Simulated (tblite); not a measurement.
Run report: C$_{6}$H$_{11}$F$_{3}$Ge, geometry relaxation

System: C$_{6}$H$_{11}$F$_{3}$Ge.
Method: GFN2-xTB geometry optimisation, gas phase (tblite 0.8.0).

It belongs to a series of runs on one base structure; here: constitutional isomer.

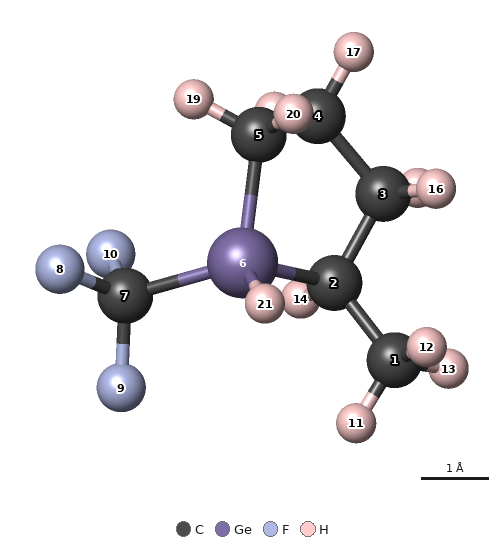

*The starting structure (ball-and-stick view, seen at a tilt; atoms are numbered from 1 in the order of the input). Sticks mark near contacts.*

Input:
```
{"job": {"kind": "relax", "xc": "GFN2-xTB", "basis": "xTB"}, "charge": 0, "multiplicity": 1}
C     -1.772300    -1.328200    -0.834700
C     -0.881300    -0.534500     0.102500
C     -1.363900     0.890900     0.344400
C     -0.191200     1.785900     0.759200
C      0.994000     1.529800    -0.157400
Ge     0.895100    -0.340300    -0.621700
C      2.191100    -1.378900     0.391100
F      3.473000    -1.078100    -0.036100
F      1.947800    -2.731200     0.207900
F      2.073900    -1.077200     1.741800
H     -1.385900    -2.355400    -0.968000
H     -1.840600    -0.834400    -1.825800
H     -2.808900    -1.393800    -0.396800
H     -0.797900    -1.068700     1.084500
H     -2.166800     0.916700     1.124200
H     -1.805400     1.311700    -0.585400
H     -0.480100     2.853900     0.749100
H      0.100100     1.510300     1.808500
H      1.956100     1.774400     0.341700
H      0.891600     2.136300    -1.084900
H      0.962400    -0.572500    -2.144400
```

The first line tells a small driver script what to run in tblite; the rest is the geometry in Å.

Run on 1 CPU thread, shared host.

Run as:
```bash
OMP_NUM_THREADS=1 python <driver script> task.json out
```

Log:
```
step      E/eV     max force
  0    -940.55553    1.802
  1    -940.80097    0.952
  2    -940.87915    0.699
  3    -940.91791    0.458
  4    -940.94895    0.335
  5    -940.96501    0.489
  6    -940.98803    0.544
  7    -941.00486    0.374
  8    -941.01562    0.232
  9    -941.02030    0.168
 10    -941.02349    0.143
 11    -941.02735    0.207
 12    -941.03218    0.250
 13    -941.03668    0.185
 14    -941.03997    0.124
 15    -941.04286    0.133
 16    -941.04649    0.224
 17    -941.05063    0.252
 18    -941.05431    0.178
 19    -941.05718    0.096
 20    -941.05960    0.150
 21    -941.06177    0.146
 22    -941.06339    0.126
 23    -941.06428    0.070
 24    -941.06486    0.068
 25    -941.06551    0.083
 26    -941.06628    0.107
 27    -941.06701    0.097
 28    -941.06757    0.049
 29    -941.06799    0.044
 30    -941.06836    0.059
 31    -941.06871    0.071
 32    -941.06899    0.053
 33    -941.06920    0.034
 34    -941.06937    0.027
 35    -941.06953    0.038
 36    -941.06966    0.033
 37    -941.06976    0.026
 38    -941.06984    0.022
 39    -941.06992    0.029
 40    -941.07003    0.036
 41    -941.07014    0.028
 42    -941.07024    0.026
 43    -941.07031    0.022
 44    -941.07038    0.027
 45    -941.07045    0.023
 46    -941.07051    0.021
 47    -941.07055    0.014
 48    -941.07059    0.026
 49    -941.07064    0.030
 50    -941.07070    0.021
 51    -941.07074    0.016
 52    -941.07076    0.011
 53    -941.07079    0.017
 54    -941.07082    0.019
 55    -941.07086    0.021
 56    -941.07090    0.014
 57    -941.07092    0.008
```

Trajectory as extended XYZ (Å, eV, eV/Å), 5 of the 58 frames kept, from step=0 to step=57:
```
21
Properties=species:S:1:pos:R:3:forces:R:3 step=0 energy=-940.55553
C    -1.7723   -1.3282   -0.8347   -1.2390  -0.3020   0.1140
C    -0.8813   -0.5345    0.1025   -0.5400  -0.7080   0.7860
C    -1.3639    0.8909    0.3444   -0.8490   0.5920   0.1060
C    -0.1912    1.7859    0.7592   -0.0740  -0.0400   1.0660
C     0.9940    1.5298   -0.1574    0.8580   1.1820  -0.2930
Ge    0.8951   -0.3403   -0.6217   -0.1140   0.3450  -1.5030
C     2.1911   -1.3789    0.3911    0.8010  -0.7200   0.4670
F     3.4730   -1.0781   -0.0361   -1.1650  -0.7630   0.9140
F     1.9478   -2.7312    0.2079    0.7880   1.3520   0.5930
F     2.0739   -1.0772    1.7418    0.5250  -0.6840  -1.5820
H    -1.3859   -2.3554   -0.9680   -0.2160   0.5220   0.0280
H    -1.8406   -0.8344   -1.8258    0.0350  -0.3220   0.5980
H    -2.8089   -1.3938   -0.3968    0.8770  -0.0170  -0.5550
H    -0.7979   -1.0687    1.0845   -0.2580   0.3370  -0.5600
H    -2.1668    0.9167    1.1242    0.5730  -0.0160  -0.5690
H    -1.8054    1.3117   -0.5854    0.2400  -0.3460   0.3870
H    -0.4801    2.8539    0.7491    0.1020  -0.5190   0.0800
H     0.1001    1.5103    1.8085   -0.2360   0.2800  -0.7580
H     1.9561    1.7744    0.3417   -0.5780   0.2120  -0.3820
H     0.8916    2.1363   -1.0849    0.2330  -0.1860   0.6310
H     0.9624   -0.5725   -2.1444    0.2380  -0.1980   0.4320
21
Properties=species:S:1:pos:R:3:forces:R:3 step=14 energy=-941.03997
C    -1.8507   -1.3351   -0.8141   -0.0750  -0.0230   0.0180
C    -0.9197   -0.5431    0.0965   -0.0250   0.0020  -0.0310
C    -1.3721    0.9043    0.3259   -0.0480   0.0300  -0.0090
C    -0.1979    1.7787    0.7741    0.0180  -0.0280   0.0650
C     0.9968    1.6182   -0.1701    0.0280   0.0300  -0.0150
Ge    0.9116   -0.3047   -0.6736   -0.0300   0.0340  -0.0660
C     2.2482   -1.4118    0.3577    0.0430  -0.0170   0.0770
F     3.5319   -1.1893    0.0326   -0.0020   0.0570  -0.0090
F     2.0577   -2.7371    0.2450   -0.0580   0.0120  -0.0280
F     2.1240   -1.1192    1.6678    0.0740  -0.0290   0.0650
H    -1.4751   -2.3486   -0.9465    0.0270   0.0180  -0.0270
H    -1.9265   -0.8624   -1.7929    0.0450  -0.0090   0.0220
H    -2.8543   -1.4063   -0.4010   -0.0400   0.0620   0.1000
H    -0.8424   -1.0521    1.0635    0.0000   0.0320  -0.0440
H    -2.1600    0.9528    1.0779   -0.0570  -0.0510  -0.0020
H    -1.7790    1.3062   -0.6036    0.0280  -0.0160  -0.0810
H    -0.5132    2.8232    0.8232    0.0290  -0.0350   0.0190
H     0.1084    1.4738    1.7749   -0.0310  -0.0480   0.0840
H     1.9254    1.8887    0.3287    0.0110   0.0400  -0.0250
H     0.8843    2.2636   -1.0392    0.0110  -0.0560  -0.0640
H     1.0938   -0.6831   -2.1272    0.0530  -0.0070  -0.0520
21
Properties=species:S:1:pos:R:3:forces:R:3 step=28 energy=-941.06757
C    -1.8909   -1.3297   -0.7959    0.0010   0.0120   0.0130
C    -0.9202   -0.5371    0.0667    0.0260   0.0040  -0.0050
C    -1.3705    0.9112    0.2832   -0.0010  -0.0140   0.0130
C    -0.1975    1.7504    0.7941   -0.0120  -0.0070  -0.0090
C     0.9862    1.6287   -0.1715   -0.0090  -0.0270  -0.0040
Ge    0.9319   -0.2974   -0.6720    0.0000  -0.0270   0.0410
C     2.2641   -1.3985    0.3868   -0.0090   0.0050  -0.0100
F     3.5374   -1.1694    0.0190   -0.0110  -0.0070  -0.0020
F     2.0516   -2.7184    0.2286    0.0220   0.0010   0.0020
F     2.1990   -1.1591    1.7089   -0.0170   0.0210  -0.0100
H    -1.5416   -2.3524   -0.9247   -0.0020   0.0130  -0.0250
H    -1.9935   -0.8665   -1.7757    0.0280  -0.0350  -0.0180
H    -2.8763   -1.3587   -0.3339   -0.0110  -0.0050   0.0330
H    -0.8240   -1.0268    1.0421   -0.0250   0.0130  -0.0110
H    -2.1973    0.9443    0.9940   -0.0210   0.0390  -0.0030
H    -1.7242    1.3235   -0.6657    0.0330  -0.0060   0.0150
H    -0.4972    2.7942    0.9005    0.0010  -0.0070   0.0310
H     0.0963    1.3790    1.7793    0.0070   0.0060  -0.0180
H     1.9169    1.9451    0.2952   -0.0100   0.0040  -0.0150
H     0.8230    2.2482   -1.0530    0.0050  -0.0020   0.0100
H     1.2178   -0.6936   -2.1065    0.0050   0.0190  -0.0290
21
Properties=species:S:1:pos:R:3:forces:R:3 step=43 energy=-941.07031
C    -1.8960   -1.3323   -0.7915    0.0010   0.0030  -0.0060
C    -0.9252   -0.5360    0.0667   -0.0100   0.0030   0.0080
C    -1.3679    0.9155    0.2771    0.0000   0.0040  -0.0040
C    -0.1926    1.7404    0.8026   -0.0010  -0.0030   0.0040
C     0.9844    1.6210   -0.1706   -0.0040   0.0020   0.0020
Ge    0.9287   -0.3029   -0.6726   -0.0110  -0.0100   0.0120
C     2.2655   -1.3980    0.3834   -0.0050   0.0080  -0.0010
F     3.5379   -1.1603    0.0190   -0.0050   0.0030   0.0020
F     2.0693   -2.7213    0.2411    0.0040   0.0070   0.0050
F     2.1890   -1.1399    1.7018    0.0030  -0.0010   0.0000
H    -1.5449   -2.3550   -0.9148   -0.0110  -0.0010  -0.0050
H    -1.9944   -0.8796   -1.7762    0.0020  -0.0080  -0.0150
H    -2.8814   -1.3585   -0.3280    0.0070  -0.0020   0.0040
H    -0.8385   -1.0211    1.0443    0.0190   0.0040   0.0110
H    -2.2097    0.9643    0.9698    0.0070  -0.0020  -0.0020
H    -1.6941    1.3316   -0.6793   -0.0020   0.0010  -0.0060
H    -0.4857    2.7836    0.9313    0.0070  -0.0020  -0.0040
H     0.1038    1.3519    1.7798    0.0020  -0.0110   0.0030
H     1.9172    1.9464    0.2847    0.0010  -0.0020  -0.0010
H     0.8089    2.2356   -1.0531    0.0060   0.0150   0.0050
H     1.2168   -0.6685   -2.1157   -0.0070  -0.0080  -0.0100
21
Properties=species:S:1:pos:R:3:forces:R:3 step=57 energy=-941.07092
C    -1.8979   -1.3346   -0.7911   -0.0040   0.0010  -0.0020
C    -0.9276   -0.5351    0.0646    0.0000  -0.0050   0.0000
C    -1.3670    0.9178    0.2717   -0.0030  -0.0050   0.0030
C    -0.1890    1.7335    0.8051   -0.0020  -0.0020   0.0020
C     0.9866    1.6190   -0.1701    0.0000  -0.0010   0.0000
Ge    0.9234   -0.3042   -0.6786    0.0050   0.0010  -0.0060
C     2.2637   -1.3893    0.3831    0.0010   0.0010  -0.0030
F     3.5348   -1.1454    0.0188    0.0020   0.0050   0.0020
F     2.0770   -2.7146    0.2491   -0.0020   0.0010   0.0010
F     2.1843   -1.1240    1.7002    0.0000   0.0040  -0.0050
H    -1.5505   -2.3595   -0.9079   -0.0010   0.0040   0.0010
H    -1.9921   -0.8888   -1.7797   -0.0050  -0.0030  -0.0030
H    -2.8838   -1.3558   -0.3287   -0.0030   0.0010  -0.0030
H    -0.8375   -1.0163    1.0440    0.0000   0.0020   0.0050
H    -2.2113    0.9697    0.9608   -0.0050  -0.0010   0.0040
H    -1.6872    1.3360   -0.6860    0.0050  -0.0010   0.0030
H    -0.4767    2.7763    0.9463    0.0020   0.0020  -0.0060
H     0.1064    1.3315    1.7774   -0.0010  -0.0020   0.0030
H     1.9214    1.9345    0.2884    0.0010  -0.0020   0.0000
H     0.8143    2.2451   -1.0450    0.0050  -0.0020  -0.0020
H     1.1996   -0.6789   -2.1229    0.0040   0.0010   0.0070
```

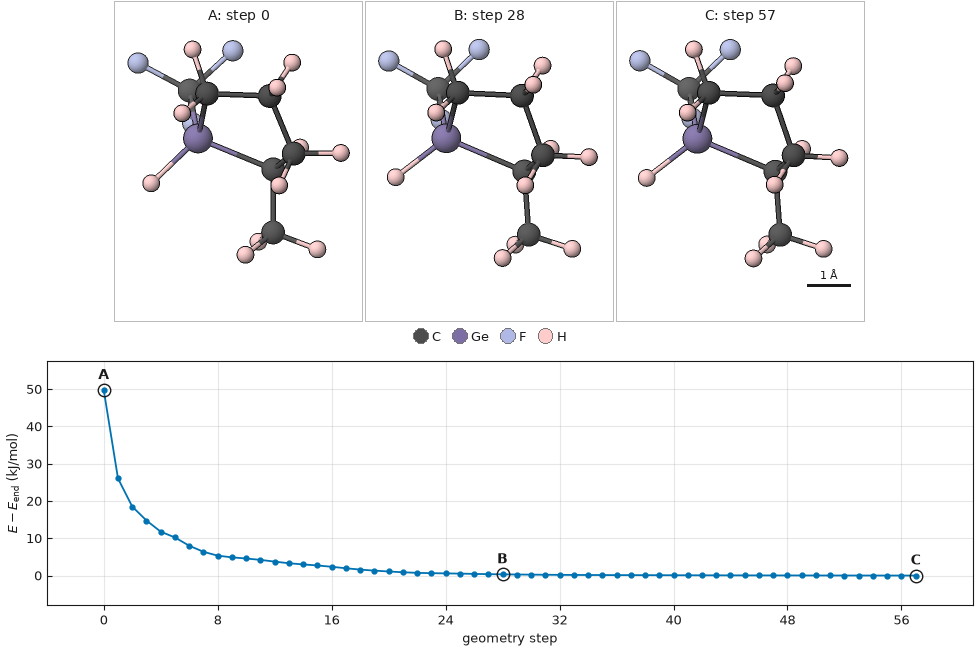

*Frames of the relaxation (ball-and-stick view, seen at a tilt) above the curves, on which the letters mark them (steps are counted from 0).*

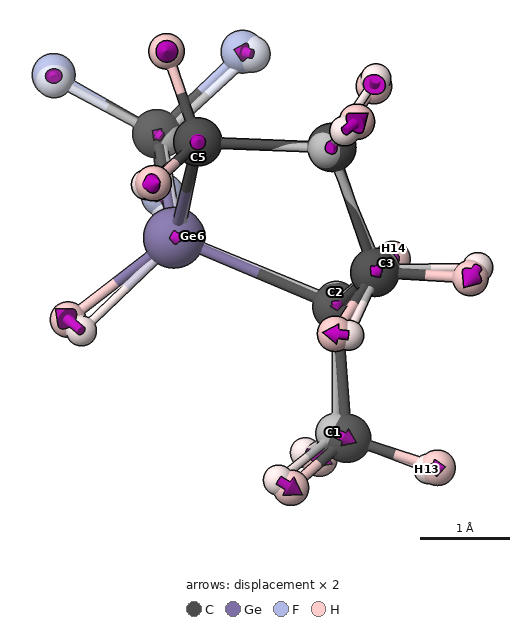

*Start (faint) and end (solid) with the displacements as pink arrows, magnified 2 times (ball-and-stick view, seen at a tilt). The two geometries are laid on each other by the best rigid fit.*

Over 57 geometry steps the energy falls by 49.7 kJ/mol. The largest force component goes from 1.6 to 0.007 eV/Å. H21 moves most after the best rigid fit: 0.26 Å. Largest moves by element: H 0.26 Å, F 0.14 Å, C 0.13 Å, Ge 0.07 Å. Among the contacts that change: Ge6–C7 1.945 → 2.025 Å, C2–Ge6 1.928 → 2.008 Å, C5–Ge6 1.929 → 1.990 Å, C7–F10 1.389 → 1.346 Å. Among the angles that change: C7–Ge6–H21 113.9° → 104.3°, C2–Ge6–H21 113.3° → 119.5°, C5–Ge6–H21 112.4° → 118.4°. (Atoms are counted from 1 in the order of the input.)

Results in brief:

- outcome: converged
- total energy: −941.0709 eV
- peak memory: 0.18 GiB

Timing: the GFN2-xTB geometry optimisation behind this (21 atoms in its input) took 0.41 s of wall time on one thread of Arm Neoverse V2. The machine was shared, so the time is rough.
